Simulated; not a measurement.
Run report: Zr3O, single-point calculation

- system: Zr3O (Pm-3n, 8 atoms in the cell)
- method: DFT PBE, scalar-relativistic, plane waves, PAW, no spin polarisation

The structure was made by swapping elements on the sites of another compound; it need not be a known phase. It belongs to a series of runs on one base structure; here: A15 type (Pm-3n, No. 223). Figures and captions count atoms from 1; the log counts them from 0 in places.

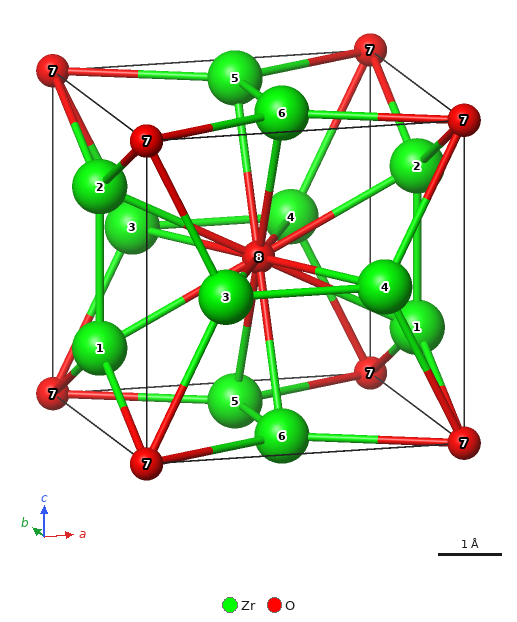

**Figure 1.** The input geometry (ball-and-stick view of the cell of the calculation, seen slightly off an axis; atoms are numbered from 1 in the order of the input). Near neighbours in the crystal (not all of them lie inside the picture): Zr has 4 O at 2.95 Å and 2 Zr at 2.64 Å; O has 12 Zr at 2.95 Å.

### Key numbers

| quantity | value |
| --- | --- |
| outcome | converged |
| space group (tolerance 0.01 Å) | Pm-3n (223) |
| electrons treated | 84 |
| free energy | −26232.7002 eV |
| Fermi energy | 14.008 eV |
| gap on the k-point mesh | none (metallic) |
| pressure | 1.98 GPa |
| largest force (length of the vector) | under 0.001 eV/Å |
| hardware | 1 thread of Arm Neoverse V2, 24 GiB of memory available, shared host |
| wall time | 4 s |
| peak memory | 0.38 GiB |

### Input file
```yaml
crystal:
  lattice:
    - [5.2724948042, 0.0, 0.0]
    - [0.0, 5.2724948042, 0.0]
    - [0.0, 0.0, 5.2724948042]
  atoms:
    - { symbol: Zr, position: [0.0, 0.5, 0.25] }
    - { symbol: Zr, position: [0.0, 0.5, 0.75] }
    - { symbol: Zr, position: [0.25, 0.0, 0.5] }
    - { symbol: Zr, position: [0.75, 0.0, 0.5] }
    - { symbol: Zr, position: [0.5, 0.75, 0.0] }
    - { symbol: Zr, position: [0.5, 0.25, 0.0] }
    - { symbol: O, position: [0.0, 0.0, 0.0] }
    - { symbol: O, position: [0.5, 0.5, 0.5] }
basis:
  ecutwfc: 420
kpoints:
  mp_grid: { grid: [4, 4, 4] }
hamiltonian:
  xc: pbe
scf:
  occupations: { method: gaussian, width: 0.1 }
  lower_state_search: "off"
output:
  forces: true
  stress: true
  eigenvalues: true
```

Command:
```bash
dft run input.yaml --threads 1 --pin off --max-ram 2560MiB --backend cpu --events-out ev --progress --plain --runs-dir out
```

### Output
```
Engine: dft, aarch64-unknown-linux-gnu
Pseudopotentials: kind: paw
Pseudopotential: Zr, paw, valence charge 12, recommended cutoff 420 eV (normal), Zr.paw
Pseudopotential: O, paw, valence charge 6, recommended cutoff 420 eV (normal), O.paw
Functional definition: PBE
  parameter kappa = 0.804
  parameter beta = 0.06672455060314922
  exchange = pbe_x(kappa = kappa, mu = beta*pi^2/3)
  correlation = pbe_c(beta = beta)
Crystal: 8 atoms, lattice volume = 146.571 Å³
Basis set: ecut = 420 eV, 2897 PW (Γ), exchange–correlation on 72×72×72 points (8 copies of the dense FFT grid, shifted against one another)
Bands: 51, of which v1, the nominal top of the filled ones, is band 42 counted from 1 (41 counted from 0)
Symmetry: 48 space group operations
Space group: Pm-3n (ITA 223), of the structure as read, at distance tolerance 5.3e-5 Å
k-points: 10 of 64
Non-local potential: Zr, projectors of the file, l = 0: 3, l = 1: 2, l = 2: 2, l = 3: 2
Non-local potential: O, projectors of the file, l = 0: 2, l = 1: 2, l = 2: 1
PAW form: soft (Blöchl's): semilocal exchange-correlation on the pseudo side does not see the compensation charge
PAW one-centre angular grid: Zr, 590 points (default); XC on 64 Gauss nodes
PAW one-centre angular grid: O, 110 points (default); XC on 64 Gauss nodes
Initial density: superposition of atomic densities (neutral atoms: chi_scale 0, normalization atom), corrected by the library's trained network
Initial wavefunctions: pseudopotential atomic-orbital guess
Functional: x = pbe(κ = 0.804, μ = 0.2195149727645171), c = pbe(β = 0.06672455060314922)
SCF iter   1: F=—  HF=-26232.706039 eV  |F-HF|=—  |Δ(HF+E_count)|=         —  Δρ=6.43e-3  dr2=7.97e-2  ethr=1.77e-3  ⟨swp⟩=5.0  Hψ=1923  notcnv=0
preconditioner: auto → Kerker (q_TF=auto, 2.487 Å⁻¹)  [metal: Δε(μ)=0.045 eV  Ē_g=5.283 eV  σ=0.100 eV  W_gap=0.25  n_scr=32 (ndim 8)  ℏωp=18.4 eV  f_vac=0.000  D(μ)=7.74/eV (n_scr^D=80)]
SCF iter   2: F=—  HF=-26232.703422 eV  |F-HF|=—  |Δ(HF+E_count)|=   2.62e-3  Δρ=3.83e-3  dr2=3.02e-2  ethr=9.49e-5  ⟨swp⟩=1.2  Hψ=592  notcnv=0
SCF iter   3: F=—  HF=-26232.700471 eV  |F-HF|=—  |Δ(HF+E_count)|=   2.95e-3  Δρ=8.95e-4  dr2=2.34e-3  ethr=3.60e-5  ⟨swp⟩=2.0  Hψ=604  notcnv=0
SCF iter   4: F=—  HF=-26232.700124 eV  |F-HF|=—  |Δ(HF+E_count)|=   3.47e-4  Δρ=2.97e-4  dr2=9.19e-5  ethr=2.78e-6  ⟨swp⟩=2.0  Hψ=607  notcnv=0
SCF iter   5: F=—  HF=-26232.700164 eV  |F-HF|=—  |Δ(HF+E_count)|=   4.01e-5  Δρ=4.82e-5  dr2=2.41e-6  ethr=1.09e-7  ⟨swp⟩=2.0  Hψ=832  notcnv=0
SCF iter   6: F=—  HF=-26232.700165 eV  |F-HF|=—  |Δ(HF+E_count)|=   8.36e-7  Δρ=1.07e-5  dr2=1.46e-7  ethr=2.87e-9  ⟨swp⟩=2.1  Hψ=684  notcnv=0
SCF iter   7: F=-26232.700165 eV  HF=-26232.700165 eV  |F-HF|=1.48e-9  |Δ(HF+E_count)|=   3.31e-8  Δρ=1.99e-6  dr2=4.56e-9  ethr=1.19e-10  ⟨swp⟩=8.5  Hψ=1669  notcnv=0
SCF 1 converged in 7 iterations: F = -26232.700165 eV  dr2 = 4.56e-9
  greatest PAW one-centre occupation: 0.996 electrons in one spin orbital (limit 2), on the Zr atom at site 3 (counted from 0), in its partial waves of l = 0
SCF converged after 7 iterations
Free energy (F): -26232.700165 eV
Harris-Foulkes:  -26232.700165 eV  (|F-HF|=1.48e-9)
Internal energy: -26232.661789 eV  (E = F + TS)
E sigma→0 (E₀):  -26232.680977 eV
Entropy (-TS):   -0.038376 eV (-4.797 meV/atom)
Fermi energy:    14.007681 eV
--- Per-component energies (eV) ---
  E_band       = -500.066214
  E_kinetic    = 2351.530512
  E_local      = -4159.990813  (includes V_loc(G=0)·N_el)
  E_nonlocal   = 587.400400
  E_hartree    = 1305.372783
  E_xc         = -1118.346062
  E_vxc        = -1335.308224  (∫ρ·V_xc dr)
  E_paw        = -18040.613549  (= ΣΔE_a)
  E_vpaw       = -554.448599  (= ΣTr[D̂ρ^β])
  E_aug_tail   = 0.004626  (compensation charges beyond the density's cutoff)
  E_ewald      = -7158.019687
  E_smearing   = -0.038376  (= −TS)
  E_closure    = -0.000000  (closes the sum)
  Σ components = -26232.700165   (vs F -26232.700165, Δ=0.00e0)
--- Forces (eV/Å), atoms counted from 1 ---
  atom   1  Zr    -0.00000000     0.00000000     0.00000000
  atom   2  Zr    -0.00000000     0.00000000    -0.00000000
  atom   3  Zr     0.00000000     0.00000000     0.00000000
  atom   4  Zr     0.00000000    -0.00000000     0.00000000
  atom   5  Zr    -0.00000000     0.00000000     0.00000000
  atom   6  Zr     0.00000000     0.00000000     0.00000000
  atom   7  O      0.00000000     0.00000000     0.00000000
  atom   8  O      0.00000000    -0.00000000     0.00000000
  max |Σ_I F_I| component: 4.63e-18 eV/Å
--- Stress (GPa, compression-positive) ---
        1.982656       0.000000       0.000000
        0.000000       1.982656       0.000000
        0.000000       0.000000       1.982656
  P = ⅓ Tr σ = 1.9827 GPa (19.827 kbar)
--- Band table (eV; the first three rows and the last of 10) ---
  k-point 0: bands = ["-34.6390", "-34.5087", "-34.5087", "-34.1686", "-34.1686", "-34.1686", "-13.8075", "-13.8075", "-13.5686", "-12.9414", "-12.9414", "-12.9414", "-12.3880", "-12.3880", "-12.3880", "-12.3342", "-12.3342", "-12.3342", "-12.2072", "-12.2072", "-12.2072", "-11.2666", "-11.2666", "-11.2666", "-3.6660", "-3.6047", "9.8216", "9.8216", "9.8216", "9.9021", "9.9021", "9.9021", "10.3290", "11.9249", "11.9249", "12.1218", "12.1218", "12.1218", "12.6720", "13.2472", "14.1984", "14.1984", "14.1984", "14.7371", "14.7371", "14.7784", "15.4133", "15.4133", "15.4133", "16.5937", "16.5937"]
  k-point 1: bands = ["-34.6116", "-34.5235", "-34.4694", "-34.2250", "-34.1686", "-34.1686", "-13.7952", "-13.7240", "-13.3685", "-12.9341", "-12.9341", "-12.8381", "-12.4518", "-12.4518", "-12.4170", "-12.3619", "-12.2535", "-12.2535", "-12.2341", "-12.2321", "-12.2321", "-11.6702", "-11.2675", "-11.2675", "-3.6417", "-3.6021", "9.3406", "9.8063", "9.8584", "9.8584", "10.0037", "10.0037", "11.3767", "11.5577", "12.2740", "12.2740", "12.3513", "12.3877", "13.2205", "13.4389", "13.8240", "13.8240", "14.0741", "14.1397", "14.2600", "15.2106", "15.5350", "15.5692", "15.5692", "16.5476", "16.8317"]
  k-point 2: bands = ["-34.5622", "-34.5622", "-34.3548", "-34.3548", "-34.1685", "-34.1685", "-13.7591", "-13.7591", "-12.9281", "-12.9281", "-12.6258", "-12.6258", "-12.5644", "-12.5644", "-12.4717", "-12.4717", "-12.2985", "-12.2985", "-12.2741", "-12.2741", "-12.1983", "-12.1983", "-11.2685", "-11.2685", "-3.6085", "-3.6085", "9.3769", "9.3769", "9.8743", "9.8743", "10.1369", "10.1369", "12.1062", "12.1062", "12.4417", "12.4417", "12.4586", "12.4586", "13.3590", "13.3590", "13.5083", "13.5083", "13.8569", "13.8569", "14.9992", "14.9992", "15.7387", "15.7387", "16.2693", "16.2693", "16.5623"]
  k-point 9: bands = ["-34.3649", "-34.3649", "-34.3649", "-34.3649", "-34.3649", "-34.3649", "-12.8384", "-12.8384", "-12.7128", "-12.7128", "-12.7128", "-12.7128", "-12.7128", "-12.7128", "-12.3385", "-12.3385", "-12.3385", "-12.3385", "-12.3385", "-12.3385", "-12.2867", "-12.2867", "-12.2867", "-12.2867", "-3.5605", "-3.5605", "9.8944", "9.8944", "9.8944", "9.8944", "9.8944", "9.8944", "12.8688", "12.8688", "12.8688", "12.8688", "12.8688", "12.8688", "14.3849", "14.3849", "14.3849", "14.3849", "14.3849", "14.3849", "15.0515", "15.0515", "15.0515", "15.0515", "15.2244", "15.2244", "16.4625"]
```

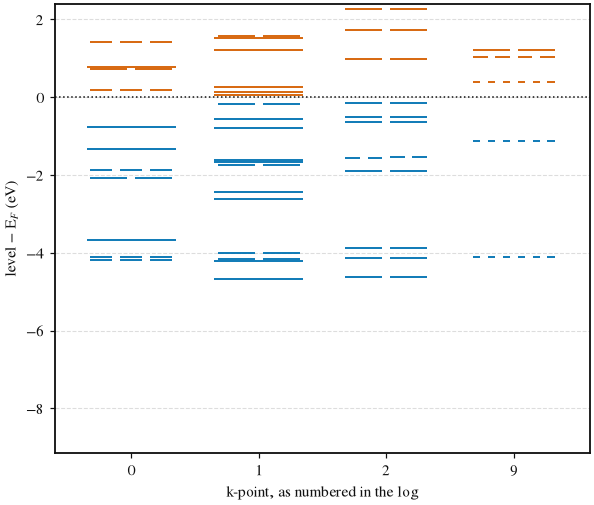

**Figure 2.** Kohn–Sham levels near the Fermi level (dotted) at the few k-points that the log prints; levels within 0.02 eV of each other stand side by side. The system is metallic on the full mesh.
